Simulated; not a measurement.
# Molecular dynamics of AlH₄Cl (part 1 of 5)

- system: AlH₄Cl
- method: RKS PBE0-D4/def2-SVP

It belongs to a series of runs on one base structure; here: dynamics from the highest image of the converged band. Figures and captions count atoms from 1; the log counts them from 0 in places.

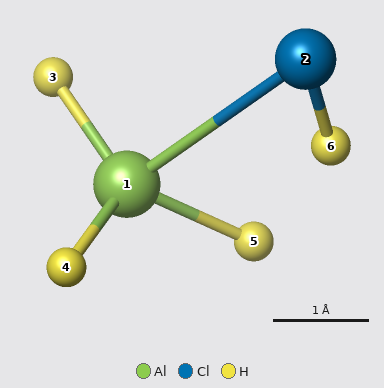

**Figure 1.** The starting structure (ball-and-stick view, seen at a tilt; atoms are numbered from 1 in the order of the input). Sticks mark near contacts. Bond lengths as drawn: Al–Cl 2.59 Å, Al–H 1.59 to 1.63 Å and Cl–H 1.33 Å.

Key numbers:

| quantity | value |
| --- | --- |
| outcome | finished |
| mean temperature over the second half | 226 K |
| trajectory | 200 steps, 100 fs |
| ensemble | nve |
| temperature in the input | 300.0 K |
| time step | 0.5 fs |
| potential energy (last step) | −19170.6321 eV |
| mean-field energy (last step) | −19170.5659 eV |
| largest force (length of the vector) (last step) | 1.156 eV/Å |
| hardware | 1 thread of Arm Neoverse V2, 24 GiB of memory available, shared host |
| wall time | 3.9 min |
| peak memory | 0.1 GiB |

Notes:

So short a trajectory is not equilibrated.

The input:
```yaml
crystal:
  periodic: [false, false, false]
  atoms:
    - { symbol: Al, position_ang: [0.018995, -0.414912, -0.183036] }
    - { symbol: Cl, position_ang: [0.016167, -0.002939, 2.37882] }
    - { symbol: H, position_ang: [1.403587, 0.201336, -0.647279] }
    - { symbol: H, position_ang: [-1.400079, 0.122749, -0.641165] }
    - { symbol: H, position_ang: [0.065078, -1.938853, 0.39644] }
    - { symbol: H, position_ang: [0.040153, -1.232983, 1.86122] }
basis:
  gaussian: { orbitals: def2-SVP }
hamiltonian:
  xc: pbe0
  dispersion: d4
md:
  timestep: 0.5
  n_steps: 200
  ensemble: nve
  temperature: 300.0
  initial_velocities: maxwell_boltzmann
  seed: 5167
```

Launch command:
```bash
dft run input.yaml --threads 1 --pin off --max-ram 2048MiB --backend cpu --events-out ev --progress --plain --runs-dir out
```

The program's output:
```
Engine: dft, aarch64-unknown-linux-gnu
Functional definition: PBE0
  parameter a = 0.25
  parameter kappa = 0.804
  parameter beta = 0.06672455060314922
  exchange = (1 - a)*pbe_x(kappa = kappa, mu = beta*pi^2/3) + a*exact_x
  correlation = pbe_c(beta = beta)
565 factors; integrals over basis functions are off by at most 3.9e-4 eV
mean field evaluation 1: about -19170.2453 eV, gradient 9.4e0 eV
mean field evaluation 2: about -19170.5905 eV, gradient 2.5e0 eV
mean field evaluation 4: about -19170.6204 eV, gradient 1.4e-1 eV
mean field evaluation 8: about -19170.6192 eV, gradient 7.9e-4 eV
mean field -19170.61921504 eV, -704.5072618402 hartree, gradient 3.5e-5 eV, S^2 0.000000; 0 other end points of the search recorded, 0 dependent functions left out
the calculation of the forces begins
reference -19170.61924143 eV, -704.5072628102 hartree; 17, 17 occupied and 39, 39 virtual orbitals, 565 factors
md step     0: t =     0.00 fs  T =   300.0 K  F+E_penalty+E_count = -19170.69113844 eV  E_kin = 0.155112 eV  conserved = -19170.53602644 eV  (20 SCF iters)
these checks for a lower state are left out or cut short: starts, cluster_reference, orbital_swaps, neighbouring_geometries, increment
565 factors; integrals over basis functions are off by at most 3.9e-4 eV
mean field evaluation 16: about -19170.6164 eV, gradient 6.7e-6 eV
mean field -19170.61642776 eV, -704.5071594097 hartree, gradient 5.2e-6 eV, S^2 0.000000; 0 other end points of the search recorded, 0 dependent functions left out
the calculation of the forces begins
reference -19170.61645414 eV, -704.5071603790 hartree; 17, 17 occupied and 39, 39 virtual orbitals, 565 factors
md step     1: t =     0.50 fs  T =   294.8 K  F+E_penalty+E_count = -19170.68841190 eV  E_kin = 0.152400 eV  conserved = -19170.53601155 eV  (24 SCF iters)
[... from here on the SCF iterations and repeated set-up lines of each step are left out, up to the last step ...]
md step     2: t =     1.00 fs  T =   279.5 K  F+E_penalty+E_count = -19170.68048127 eV  E_kin = 0.144532 eV  conserved = -19170.53594889 eV  (24 SCF iters)
md step     3: t =     1.50 fs  T =   256.3 K  F+E_penalty+E_count = -19170.66836280 eV  E_kin = 0.132514 eV  conserved = -19170.53584879 eV  (24 SCF iters)
md step     4: t =     2.00 fs  T =   228.1 K  F+E_penalty+E_count = -19170.65366833 eV  E_kin = 0.117942 eV  conserved = -19170.53572598 eV  (24 SCF iters)
md step     5: t =     2.50 fs  T =   198.8 K  F+E_penalty+E_count = -19170.63836194 eV  E_kin = 0.102762 eV  conserved = -19170.53559958 eV  (24 SCF iters)
md step     6: t =     3.00 fs  T =   172.1 K  F+E_penalty+E_count = -19170.62445745 eV  E_kin = 0.088968 eV  conserved = -19170.53548979 eV  (20 SCF iters)
md step     7: t =     3.50 fs  T =   151.4 K  F+E_penalty+E_count = -19170.61369867 eV  E_kin = 0.078284 eV  conserved = -19170.53541486 eV  (20 SCF iters)
md step     8: t =     4.00 fs  T =   139.0 K  F+E_penalty+E_count = -19170.60727105 eV  E_kin = 0.071884 eV  conserved = -19170.53538741 eV  (20 SCF iters)
md step     9: t =     4.50 fs  T =   135.7 K  F+E_penalty+E_count = -19170.60560043 eV  E_kin = 0.070187 eV  conserved = -19170.53541379 eV  (20 SCF iters)
md step    10: t =     5.00 fs  T =   140.8 K  F+E_penalty+E_count = -19170.60827287 eV  E_kin = 0.072785 eV  conserved = -19170.53548815 eV  (20 SCF iters)
md step    11: t =     5.50 fs  T =   151.9 K  F+E_penalty+E_count = -19170.61411099 eV  E_kin = 0.078513 eV  conserved = -19170.53559792 eV  (24 SCF iters)
md step    12: t =     6.00 fs  T =   165.7 K  F+E_penalty+E_count = -19170.62137919 eV  E_kin = 0.085655 eV  conserved = -19170.53572372 eV  (24 SCF iters)
md step    13: t =     6.50 fs  T =   178.4 K  F+E_penalty+E_count = -19170.62809185 eV  E_kin = 0.092249 eV  conserved = -19170.53584298 eV  (24 SCF iters)
md step    14: t =     7.00 fs  T =   186.5 K  F+E_penalty+E_count = -19170.63237182 eV  E_kin = 0.096439 eV  conserved = -19170.53593304 eV  (23 SCF iters)
md step    15: t =     7.50 fs  T =   187.3 K  F+E_penalty+E_count = -19170.63280706 eV  E_kin = 0.096831 eV  conserved = -19170.53597561 eV  (23 SCF iters)
md step    16: t =     8.00 fs  T =   179.5 K  F+E_penalty+E_count = -19170.62874533 eV  E_kin = 0.092787 eV  conserved = -19170.53595851 eV  (23 SCF iters)
md step    17: t =     8.50 fs  T =   163.6 K  F+E_penalty+E_count = -19170.62047200 eV  E_kin = 0.084590 eV  conserved = -19170.53588195 eV  (21 SCF iters)
md step    18: t =     9.00 fs  T =   142.0 K  F+E_penalty+E_count = -19170.60920028 eV  E_kin = 0.073440 eV  conserved = -19170.53576050 eV  (23 SCF iters)
md step    19: t =     9.50 fs  T =   118.4 K  F+E_penalty+E_count = -19170.59683601 eV  E_kin = 0.061214 eV  conserved = -19170.53562240 eV  (23 SCF iters)
md step    20: t =    10.00 fs  T =    96.8 K  F+E_penalty+E_count = -19170.58553389 eV  E_kin = 0.050031 eV  conserved = -19170.53550297 eV  (19 SCF iters)
md step    21: t =    10.50 fs  T =    80.7 K  F+E_penalty+E_count = -19170.57715265 eV  E_kin = 0.041720 eV  conserved = -19170.53543265 eV  (19 SCF iters)
md step    22: t =    11.00 fs  T =    72.3 K  F+E_penalty+E_count = -19170.57278910 eV  E_kin = 0.037364 eV  conserved = -19170.53542510 eV  (19 SCF iters)
md step    23: t =    11.50 fs  T =    71.7 K  F+E_penalty+E_count = -19170.57256619 eV  E_kin = 0.037094 eV  conserved = -19170.53547263 eV  (20 SCF iters)
md step    24: t =    12.00 fs  T =    77.7 K  F+E_penalty+E_count = -19170.57574693 eV  E_kin = 0.040196 eV  conserved = -19170.53555091 eV  (20 SCF iters)
md step    25: t =    12.50 fs  T =    87.9 K  F+E_penalty+E_count = -19170.58110231 eV  E_kin = 0.045472 eV  conserved = -19170.53563070 eV  (23 SCF iters)
md step    26: t =    13.00 fs  T =    99.9 K  F+E_penalty+E_count = -19170.58735944 eV  E_kin = 0.051670 eV  conserved = -19170.53568946 eV  (23 SCF iters)
md step    27: t =    13.50 fs  T =   111.9 K  F+E_penalty+E_count = -19170.59355565 eV  E_kin = 0.057838 eV  conserved = -19170.53571738 eV  (23 SCF iters)
md step    28: t =    14.00 fs  T =   122.8 K  F+E_penalty+E_count = -19170.59920196 eV  E_kin = 0.063485 eV  conserved = -19170.53571703 eV  (23 SCF iters)
md step    29: t =    14.50 fs  T =   132.6 K  F+E_penalty+E_count = -19170.60425666 eV  E_kin = 0.068558 eV  conserved = -19170.53569863 eV  (23 SCF iters)
md step    30: t =    15.00 fs  T =   141.8 K  F+E_penalty+E_count = -19170.60897405 eV  E_kin = 0.073299 eV  conserved = -19170.53567525 eV  (23 SCF iters)
md step    31: t =    15.50 fs  T =   151.0 K  F+E_penalty+E_count = -19170.61370704 eV  E_kin = 0.078049 eV  conserved = -19170.53565811 eV  (23 SCF iters)
md step    32: t =    16.00 fs  T =   160.7 K  F+E_penalty+E_count = -19170.61873040 eV  E_kin = 0.083076 eV  conserved = -19170.53565463 eV  (20 SCF iters)
md step    33: t =    16.50 fs  T =   171.1 K  F+E_penalty+E_count = -19170.62411972 eV  E_kin = 0.088452 eV  conserved = -19170.53566777 eV  (20 SCF iters)
md step    34: t =    17.00 fs  T =   181.8 K  F+E_penalty+E_count = -19170.62969941 eV  E_kin = 0.094003 eV  conserved = -19170.53569638 eV  (20 SCF iters)
md step    35: t =    17.50 fs  T =   192.1 K  F+E_penalty+E_count = -19170.63505608 eV  E_kin = 0.099320 eV  conserved = -19170.53573606 eV  (20 SCF iters)
md step    36: t =    18.00 fs  T =   200.8 K  F+E_penalty+E_count = -19170.63960567 eV  E_kin = 0.103826 eV  conserved = -19170.53578006 eV  (23 SCF iters)
md step    37: t =    18.50 fs  T =   206.7 K  F+E_penalty+E_count = -19170.64269965 eV  E_kin = 0.106879 eV  conserved = -19170.53582033 eV  (21 SCF iters)
md step    38: t =    19.00 fs  T =   208.7 K  F+E_penalty+E_count = -19170.64375498 eV  E_kin = 0.107907 eV  conserved = -19170.53584792 eV  (23 SCF iters)
md step    39: t =    19.50 fs  T =   206.1 K  F+E_penalty+E_count = -19170.64239559 eV  E_kin = 0.106541 eV  conserved = -19170.53585450 eV  (23 SCF iters)
md step    40: t =    20.00 fs  T =   198.7 K  F+E_penalty+E_count = -19170.63858816 eV  E_kin = 0.102756 eV  conserved = -19170.53583261 eV  (23 SCF iters)
md step    41: t =    20.50 fs  T =   187.6 K  F+E_penalty+E_count = -19170.63275360 eV  E_kin = 0.096975 eV  conserved = -19170.53577882 eV  (23 SCF iters)
md step    42: t =    21.00 fs  T =   174.3 K  F+E_penalty+E_count = -19170.62581435 eV  E_kin = 0.090118 eV  conserved = -19170.53569611 eV  (23 SCF iters)
md step    43: t =    21.50 fs  T =   161.6 K  F+E_penalty+E_count = -19170.61912909 eV  E_kin = 0.083530 eV  conserved = -19170.53559938 eV  (23 SCF iters)
md step    44: t =    22.00 fs  T =   152.3 K  F+E_penalty+E_count = -19170.61425798 eV  E_kin = 0.078744 eV  conserved = -19170.53551387 eV  (23 SCF iters)
md step    45: t =    22.50 fs  T =   149.1 K  F+E_penalty+E_count = -19170.61256185 eV  E_kin = 0.077092 eV  conserved = -19170.53546950 eV  (23 SCF iters)
md step    46: t =    23.00 fs  T =   153.3 K  F+E_penalty+E_count = -19170.61472748 eV  E_kin = 0.079236 eV  conserved = -19170.53549110 eV  (19 SCF iters)
md step    47: t =    23.50 fs  T =   164.0 K  F+E_penalty+E_count = -19170.62039750 eV  E_kin = 0.084814 eV  conserved = -19170.53558302 eV  (20 SCF iters)
md step    48: t =    24.00 fs  T =   178.7 K  F+E_penalty+E_count = -19170.62811071 eV  E_kin = 0.092387 eV  conserved = -19170.53572385 eV  (23 SCF iters)
md step    49: t =    24.50 fs  T =   192.9 K  F+E_penalty+E_count = -19170.63563372 eV  E_kin = 0.099761 eV  conserved = -19170.53587305 eV  (23 SCF iters)
md step    50: t =    25.00 fs  T =   202.3 K  F+E_penalty+E_count = -19170.64058207 eV  E_kin = 0.104594 eV  conserved = -19170.53598808 eV  (23 SCF iters)
md step    51: t =    25.50 fs  T =   203.2 K  F+E_penalty+E_count = -19170.64108633 eV  E_kin = 0.105048 eV  conserved = -19170.53603864 eV  (23 SCF iters)
md step    52: t =    26.00 fs  T =   193.9 K  F+E_penalty+E_count = -19170.63626733 eV  E_kin = 0.100251 eV  conserved = -19170.53601606 eV  (24 SCF iters)
md step    53: t =    26.50 fs  T =   175.0 K  F+E_penalty+E_count = -19170.62639055 eV  E_kin = 0.090460 eV  conserved = -19170.53593080 eV  (24 SCF iters)
md step    54: t =    27.00 fs  T =   148.8 K  F+E_penalty+E_count = -19170.61272091 eV  E_kin = 0.076916 eV  conserved = -19170.53580520 eV  (24 SCF iters)
md step    55: t =    27.50 fs  T =   119.0 K  F+E_penalty+E_count = -19170.59718441 eV  E_kin = 0.061519 eV  conserved = -19170.53566509 eV  (24 SCF iters)
md step    56: t =    28.00 fs  T =    89.8 K  F+E_penalty+E_count = -19170.58196239 eV  E_kin = 0.046428 eV  conserved = -19170.53553452 eV  (22 SCF iters)
md step    57: t =    28.50 fs  T =    65.1 K  F+E_penalty+E_count = -19170.56910965 eV  E_kin = 0.033678 eV  conserved = -19170.53543189 eV  (20 SCF iters)
md step    58: t =    29.00 fs  T =    48.1 K  F+E_penalty+E_count = -19170.56025074 eV  E_kin = 0.024881 eV  conserved = -19170.53536999 eV  (19 SCF iters)
md step    59: t =    29.50 fs  T =    40.6 K  F+E_penalty+E_count = -19170.55636829 eV  E_kin = 0.021012 eV  conserved = -19170.53535581 eV  (19 SCF iters)
md step    60: t =    30.00 fs  T =    43.1 K  F+E_penalty+E_count = -19170.55768721 eV  E_kin = 0.022296 eV  conserved = -19170.53539072 eV  (19 SCF iters)
md step    61: t =    30.50 fs  T =    54.5 K  F+E_penalty+E_count = -19170.56365464 eV  E_kin = 0.028185 eV  conserved = -19170.53546996 eV  (19 SCF iters)
md step    62: t =    31.00 fs  T =    72.4 K  F+E_penalty+E_count = -19170.57302286 eV  E_kin = 0.037441 eV  conserved = -19170.53558197 eV  (23 SCF iters)
md step    63: t =    31.50 fs  T =    93.5 K  F+E_penalty+E_count = -19170.58404552 eV  E_kin = 0.048338 eV  conserved = -19170.53570723 eV  (23 SCF iters)
md step    64: t =    32.00 fs  T =   114.1 K  F+E_penalty+E_count = -19170.59479259 eV  E_kin = 0.058972 eV  conserved = -19170.53582021 eV  (23 SCF iters)
md step    65: t =    32.50 fs  T =   130.9 K  F+E_penalty+E_count = -19170.60355670 eV  E_kin = 0.067663 eV  conserved = -19170.53589361 eV  (23 SCF iters)
md step    66: t =    33.00 fs  T =   141.9 K  F+E_penalty+E_count = -19170.60927579 eV  E_kin = 0.073369 eV  conserved = -19170.53590672 eV  (23 SCF iters)
md step    67: t =    33.50 fs  T =   147.0 K  F+E_penalty+E_count = -19170.61183887 eV  E_kin = 0.075983 eV  conserved = -19170.53585610 eV  (23 SCF iters)
md step    68: t =    34.00 fs  T =   147.7 K  F+E_penalty+E_count = -19170.61211813 eV  E_kin = 0.076356 eV  conserved = -19170.53576234 eV  (23 SCF iters)
md step    69: t =    34.50 fs  T =   146.9 K  F+E_penalty+E_count = -19170.61163560 eV  E_kin = 0.075970 eV  conserved = -19170.53566596 eV  (23 SCF iters)
md step    70: t =    35.00 fs  T =   147.6 K  F+E_penalty+E_count = -19170.61193607 eV  E_kin = 0.076326 eV  conserved = -19170.53561020 eV  (20 SCF iters)
md step    71: t =    35.50 fs  T =   151.5 K  F+E_penalty+E_count = -19170.61392914 eV  E_kin = 0.078311 eV  conserved = -19170.53561842 eV  (20 SCF iters)
md step    72: t =    36.00 fs  T =   158.3 K  F+E_penalty+E_count = -19170.61753543 eV  E_kin = 0.081854 eV  conserved = -19170.53568113 eV  (23 SCF iters)
md step    73: t =    36.50 fs  T =   166.5 K  F+E_penalty+E_count = -19170.62182786 eV  E_kin = 0.086066 eV  conserved = -19170.53576149 eV  (23 SCF iters)
md step    74: t =    37.00 fs  T =   173.6 K  F+E_penalty+E_count = -19170.62557879 eV  E_kin = 0.089761 eV  conserved = -19170.53581796 eV  (23 SCF iters)
md step    75: t =    37.50 fs  T =   178.1 K  F+E_penalty+E_count = -19170.62789503 eV  E_kin = 0.092070 eV  conserved = -19170.53582489 eV  (23 SCF iters)
md step    76: t =    38.00 fs  T =   179.6 K  F+E_penalty+E_count = -19170.62862233 eV  E_kin = 0.092841 eV  conserved = -19170.53578178 eV  (23 SCF iters)
md step    77: t =    38.50 fs  T =   179.2 K  F+E_penalty+E_count = -19170.62837357 eV  E_kin = 0.092666 eV  conserved = -19170.53570774 eV  (21 SCF iters)
md step    78: t =    39.00 fs  T =   179.1 K  F+E_penalty+E_count = -19170.62824899 eV  E_kin = 0.092618 eV  conserved = -19170.53563143 eV  (23 SCF iters)
md step    79: t =    39.50 fs  T =   181.5 K  F+E_penalty+E_count = -19170.62941830 eV  E_kin = 0.093843 eV  conserved = -19170.53557503 eV  (23 SCF iters)
md step    80: t =    40.00 fs  T =   188.0 K  F+E_penalty+E_count = -19170.63275457 eV  E_kin = 0.097202 eV  conserved = -19170.53555277 eV  (23 SCF iters)
md step    81: t =    40.50 fs  T =   199.3 K  F+E_penalty+E_count = -19170.63860124 eV  E_kin = 0.103032 eV  conserved = -19170.53556886 eV  (20 SCF iters)
md step    82: t =    41.00 fs  T =   214.8 K  F+E_penalty+E_count = -19170.64669439 eV  E_kin = 0.111075 eV  conserved = -19170.53561986 eV  (20 SCF iters)
md step    83: t =    41.50 fs  T =   233.1 K  F+E_penalty+E_count = -19170.65620398 eV  E_kin = 0.120506 eV  conserved = -19170.53569812 eV  (23 SCF iters)
md step    84: t =    42.00 fs  T =   251.5 K  F+E_penalty+E_count = -19170.66585058 eV  E_kin = 0.130056 eV  conserved = -19170.53579429 eV  (23 SCF iters)
md step    85: t =    42.50 fs  T =   267.2 K  F+E_penalty+E_count = -19170.67407078 eV  E_kin = 0.138176 eV  conserved = -19170.53589474 eV  (23 SCF iters)
md step    86: t =    43.00 fs  T =   277.1 K  F+E_penalty+E_count = -19170.67924187 eV  E_kin = 0.143260 eV  conserved = -19170.53598212 eV  (23 SCF iters)
md step    87: t =    43.50 fs  T =   278.4 K  F+E_penalty+E_count = -19170.67997360 eV  E_kin = 0.143939 eV  conserved = -19170.53603442 eV  (23 SCF iters)
md step    88: t =    44.00 fs  T =   269.7 K  F+E_penalty+E_count = -19170.67546535 eV  E_kin = 0.139437 eV  conserved = -19170.53602821 eV  (23 SCF iters)
md step    89: t =    44.50 fs  T =   251.3 K  F+E_penalty+E_count = -19170.66586722 eV  E_kin = 0.129920 eV  conserved = -19170.53594748 eV  (23 SCF iters)
md step    90: t =    45.00 fs  T =   225.7 K  F+E_penalty+E_count = -19170.65250912 eV  E_kin = 0.116714 eV  conserved = -19170.53579552 eV  (23 SCF iters)
md step    91: t =    45.50 fs  T =   197.7 K  F+E_penalty+E_count = -19170.63782103 eV  E_kin = 0.102218 eV  conserved = -19170.53560347 eV  (23 SCF iters)
md step    92: t =    46.00 fs  T =   172.9 K  F+E_penalty+E_count = -19170.62482568 eV  E_kin = 0.089398 eV  conserved = -19170.53542728 eV  (23 SCF iters)
md step    93: t =    46.50 fs  T =   156.6 K  F+E_penalty+E_count = -19170.61627206 eV  E_kin = 0.080945 eV  conserved = -19170.53532666 eV  (20 SCF iters)
md step    94: t =    47.00 fs  T =   151.6 K  F+E_penalty+E_count = -19170.61372500 eV  E_kin = 0.078388 eV  conserved = -19170.53533655 eV  (20 SCF iters)
md step    95: t =    47.50 fs  T =   157.8 K  F+E_penalty+E_count = -19170.61703864 eV  E_kin = 0.081590 eV  conserved = -19170.53544845 eV  (20 SCF iters)
md step    96: t =    48.00 fs  T =   171.9 K  F+E_penalty+E_count = -19170.62448921 eV  E_kin = 0.088875 eV  conserved = -19170.53561411 eV  (21 SCF iters)
md step    97: t =    48.50 fs  T =   189.0 K  F+E_penalty+E_count = -19170.63349742 eV  E_kin = 0.097725 eV  conserved = -19170.53577292 eV  (23 SCF iters)
md step    98: t =    49.00 fs  T =   204.4 K  F+E_penalty+E_count = -19170.64156065 eV  E_kin = 0.105682 eV  conserved = -19170.53587837 eV  (23 SCF iters)
md step    99: t =    49.50 fs  T =   214.8 K  F+E_penalty+E_count = -19170.64698290 eV  E_kin = 0.111070 eV  conserved = -19170.53591270 eV  (23 SCF iters)
md step   100: t =    50.00 fs  T =   219.1 K  F+E_penalty+E_count = -19170.64917416 eV  E_kin = 0.113289 eV  conserved = -19170.53588469 eV  (23 SCF iters)
md step   101: t =    50.50 fs  T =   218.0 K  F+E_penalty+E_count = -19170.64853824 eV  E_kin = 0.112720 eV  conserved = -19170.53581831 eV  (23 SCF iters)
md step   102: t =    51.00 fs  T =   213.5 K  F+E_penalty+E_count = -19170.64611439 eV  E_kin = 0.110374 eV  conserved = -19170.53574024 eV  (23 SCF iters)
md step   103: t =    51.50 fs  T =   207.9 K  F+E_penalty+E_count = -19170.64315838 eV  E_kin = 0.107486 eV  conserved = -19170.53567228 eV  (23 SCF iters)
md step   104: t =    52.00 fs  T =   203.4 K  F+E_penalty+E_count = -19170.64078873 eV  E_kin = 0.105161 eV  conserved = -19170.53562815 eV  (23 SCF iters)
md step   105: t =    52.50 fs  T =   201.4 K  F+E_penalty+E_count = -19170.63975359 eV  E_kin = 0.104139 eV  conserved = -19170.53561419 eV  (20 SCF iters)
md step   106: t =    53.00 fs  T =   202.5 K  F+E_penalty+E_count = -19170.64032089 eV  E_kin = 0.104691 eV  conserved = -19170.53563014 eV  (20 SCF iters)
md step   107: t =    53.50 fs  T =   206.2 K  F+E_penalty+E_count = -19170.64227700 eV  E_kin = 0.106607 eV  conserved = -19170.53567005 eV  (23 SCF iters)
md step   108: t =    54.00 fs  T =   211.4 K  F+E_penalty+E_count = -19170.64501878 eV  E_kin = 0.109296 eV  conserved = -19170.53572316 eV  (23 SCF iters)
md step   109: t =    54.50 fs  T =   216.5 K  F+E_penalty+E_count = -19170.64773159 eV  E_kin = 0.111958 eV  conserved = -19170.53577370 eV  (23 SCF iters)
md step   110: t =    55.00 fs  T =   220.2 K  F+E_penalty+E_count = -19170.64964967 eV  E_kin = 0.113848 eV  conserved = -19170.53580180 eV  (23 SCF iters)
```
